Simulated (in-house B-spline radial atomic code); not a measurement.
**Cl⁵⁺: excited configurations**

How much energy does it take to promote electrons of Cl⁵⁺ to other shells? Each configuration is solved by itself and compared with the reference.

Program: in-house B-spline radial atomic code version 1. Level of theory: non-relativistic Hartree-Fock, average of configuration, point nucleus, basis-set limit. These are calculated values, not measurements, unless marked.

### Step 1. Starting point

```
element       : chlorine (Z = 17)
charge        : +5
electrons     : 12
configuration : [Ne] 3s2
Hamiltonian   : non-relativistic
nucleus       : point
```

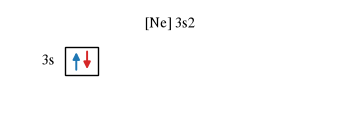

Outer shells as boxes.

Settings, as recorded:

```ini
Z = 17
electrons = 12.0
configuration = [Ne] 3s2
hamiltonian = nr
method = hf
spin_polarised = False
```

From the earlier run of the reference: total energy -452.409821 hartree. Levels, eight at most:

| orbital | occupation | energy (eV) | <r> (bohr) |
| --- | --- | --- | --- |
| 1s | 2 | -2942.28 | 0.09126 |
| 2s | 2 | -372.80 | 0.4388 |
| 2p | 6 | -303.62 | 0.4031 |
| 3s | 2 | -94.867 | 1.328 |

### Step 2. Configuration [He] 2s1 2p6 3s1 3d1 4p1

Settings, as recorded:

```ini
Z = 17
electrons = 12.0
configuration = [He] 2s1 2p6 3s1 3d1 4p1
hamiltonian = nr
method = hf
spin_polarised = False
```

Main fields of the result record, rounded:

```text
{
  "status": "converged",
  "iterations": 13,
  "energy [hartree]": {"total": -439.123359575, "kinetic": 439.123359658, "nuclear": -999.674108534, "coulomb": 142.863279581, "exact_exchange": -21.4358902794},
  "orbitals [hartree, bohr; first row names the columns]": [
    ["name", "occ", "eps", "<r>"],
    ["1s", 2.0, -109.94584, 0.091299],
    ["2s", 1.0, -14.568057, 0.41868],
    ["2p", 6.0, -12.416721, 0.39216],
    ["3s", 1.0, -4.5548018, 1.2519],
    ["3d", 1.0, -2.6591818, 1.3033],
    ["4p", 1.0, -1.5219172, 2.8373]
  ],
  "sum_r [bohr^k]": {"-1": 58.80436, "1": 8.346848, "2": 14.18151},
  "energy_minus_base [hartree]": 13.286461
}
```

Wall time 0.17 s (1 thread, shared host).

energy_minus_base is the energy less that of the reference run.

### Step 3. Configuration [He] 2s1 2p5 3s2 5f2

Settings, as recorded:

```ini
Z = 17
electrons = 12.0
configuration = [He] 2s1 2p5 3s2 5f2
hamiltonian = nr
method = hf
spin_polarised = False
```

Results of the run:

```text
{
  "status": "converged",
  "iterations": 9,
  "energy [hartree]": {"total": -427.975974101, "kinetic": 427.975973041, "nuclear": -960.203996772, "coulomb": 123.630244027, "exact_exchange": -19.3781943982},
  "orbitals [hartree, bohr; first row names the columns]": [
    ["name", "occ", "eps", "<r>"],
    ["1s", 2.0, -112.32345, 0.091182],
    ["2s", 1.0, -16.705156, 0.42709],
    ["2p", 5.0, -14.268069, 0.37954],
    ["3s", 2.0, -4.708694, 1.1699],
    ["5f", 2.0, -0.80706985, 4.6166]
  ],
  "sum_r [bohr^k]": {"-1": 56.48259, "1": 14.08016, "2": 52.73299},
  "energy_minus_base [hartree]": 24.4338464
}
```

Run time: 0.11 s. Hardware: 1 thread, shared host.

### Step 4. [He] 2s2 2p4 3s2 5p1 5f1

Settings, as recorded:

```ini
Z = 17
electrons = 12.0
configuration = [He] 2s2 2p4 3s2 5p1 5f1
hamiltonian = nr
method = hf
spin_polarised = False
```

Results of the run:

```text
{
  "status": "converged",
  "iterations": 8,
  "energy [hartree]": {"total": -430.508014211, "kinetic": 430.508011023, "nuclear": -963.962022089, "coulomb": 123.001537085, "exact_exchange": -20.0555402285},
  "orbitals [hartree, bohr; first row names the columns]": [
    ["name", "occ", "eps", "<r>"],
    ["1s", 2.0, -112.57282, 0.091041],
    ["2s", 2.0, -16.551889, 0.42131],
    ["2p", 4.0, -14.509466, 0.37726],
    ["3s", 2.0, -4.7332583, 1.1682],
    ["5p", 1.0, -1.0025612, 4.4262],
    ["5f", 1.0, -0.80565443, 4.6286]
  ],
  "sum_r [bohr^k]": {"-1": 56.70365, "1": 13.92493, "2": 50.56727},
  "energy_minus_base [hartree]": 21.9018063
}
```

It took 0.09 s on 1 thread, shared host.

### Step 5. Configuration [He] 2s2 2p5 3s1 3d1 4s1

Settings, as recorded:

```ini
Z = 17
electrons = 12.0
configuration = [He] 2s2 2p5 3s1 3d1 4s1
hamiltonian = nr
method = hf
spin_polarised = False
```

Results of the run:

```text
{
  "status": "converged",
  "iterations": 14,
  "energy [hartree]": {"total": -441.854779749, "kinetic": 441.854780082, "nuclear": -1003.80153712, "coulomb": 141.910836722, "exact_exchange": -21.8188594378},
  "orbitals [hartree, bohr; first row names the columns]": [
    ["name", "occ", "eps", "<r>"],
    ["1s", 2.0, -110.1762, 0.091154],
    ["2s", 2.0, -14.920715, 0.431],
    ["2p", 5.0, -12.637976, 0.3897],
    ["3s", 1.0, -3.8163094, 1.1715],
    ["3d", 1.0, -2.6376276, 1.3058],
    ["4s", 1.0, -1.9251568, 2.71]
  ],
  "sum_r [bohr^k]": {"-1": 59.04715, "1": 8.180152, "2": 12.9365},
  "energy_minus_base [hartree]": 10.5550408
}
```

It took 0.18 s on 1 thread, shared host.

### Step 6. Run with [He] 2s2 2p5 3s1 3d1 4p1

Settings, as recorded:

```ini
Z = 17
electrons = 12.0
configuration = [He] 2s2 2p5 3s1 3d1 4p1
hamiltonian = nr
method = hf
spin_polarised = False
```

Results of the run:

```text
{
  "status": "converged",
  "iterations": 8,
  "energy [hartree]": {"total": -441.645491559, "kinetic": 441.645493154, "nuclear": -1003.20073437, "coulomb": 141.724667009, "exact_exchange": -21.814917351},
  "orbitals [hartree, bohr; first row names the columns]": [
    ["name", "occ", "eps", "<r>"],
    ["1s", 2.0, -110.1919, 0.091157],
    ["2s", 2.0, -14.935392, 0.43109],
    ["2p", 5.0, -12.658405, 0.38962],
    ["3s", 1.0, -4.0074412, 1.2408],
    ["3d", 1.0, -2.6583416, 1.3034],
    ["4p", 1.0, -1.5233416, 2.8346]
  ],
  "sum_r [bohr^k]": {"-1": 59.01181, "1": 8.371309, "2": 14.18292},
  "energy_minus_base [hartree]": 10.764329
}
```

Wall time 0.1 s (1 thread, shared host).

### Step 7. Energies above the reference

| net move | configuration | energy above the reference (eV) | largest <r> (bohr) |
| --- | --- | --- | --- |
| 2p, 3s → 3d, 4s | [He] 2s2 2p5 3s1 3d1 4s1 | 287.22 | 2.71 |
| 2p, 3s → 3d, 4p | [He] 2s2 2p5 3s1 3d1 4p1 | 292.91 | 2.83 |
| 2s, 3s → 3d, 4p | [He] 2s1 2p6 3s1 3d1 4p1 | 361.54 | 2.84 |
| 2×2p → 5f, 5p | [He] 2s2 2p4 3s2 5p1 5f1 | 595.98 | 4.63 |
| 2p, 2s → 2×5f | [He] 2s1 2p5 3s2 5f2 | 664.88 | 4.62 |

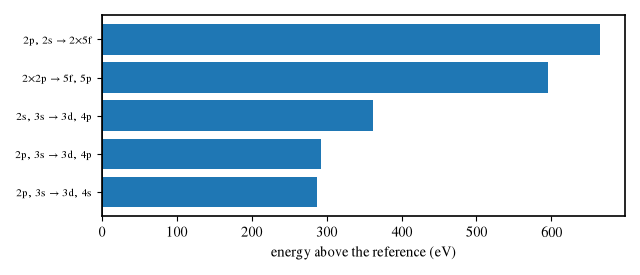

The configurations in order of energy, labelled by the net move of electrons.

The lowest of them is 2p, 3s → 3d, 4s at 287.22 eV and the highest 2p, 2s → 2×5f at 664.88 eV. 5 of them lie more than 2 % above the ionisation threshold that Koopmans' theorem gives (94.867 eV), where such states can decay by emitting an electron. Two partly filled shells share a symmetry and can mix in the average, which may lower the energy, for: 2p, 3s → 3d, 4s; 2p, 3s → 3d, 4p; 2s, 3s → 3d, 4p; 2×2p → 5f, 5p. These are averages over configurations, without correlation, not spectroscopic levels.
